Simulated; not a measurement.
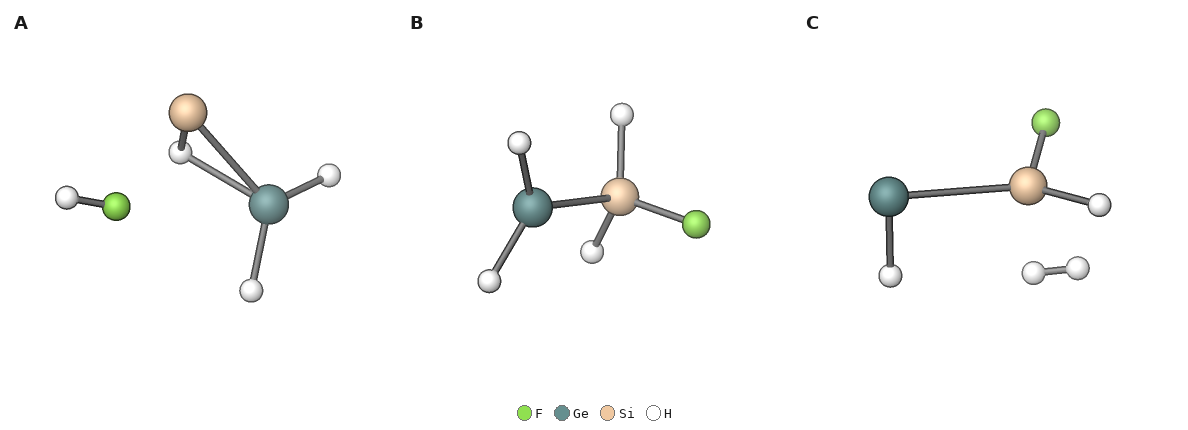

3 stationary structures of one formula. State: charge +1, singlet. Geometries: PBE0-D4/def2-TZVP. Electronic energies: PBE0-D4/def2-TZVPP, without zero-point energy. No frequency run is at hand to confirm each as a minimum. Each is one conformer, not always the lowest.

Question: Which structure is the most stable?

Answer: B is lowest (Cs); C lies 27.4 kcal/mol above it (C1), A lies 44.5 kcal/mol above it (C1).

Cost: 3 timed runs behind this (PBE0-D4/def2-TZVPP; inputs of 7 atoms) took 2.8 to 2.9 s of wall time each, on 2 threads of Intel Xeon Platinum 8259CL. The hosts were shared with other jobs. The program was a development build.
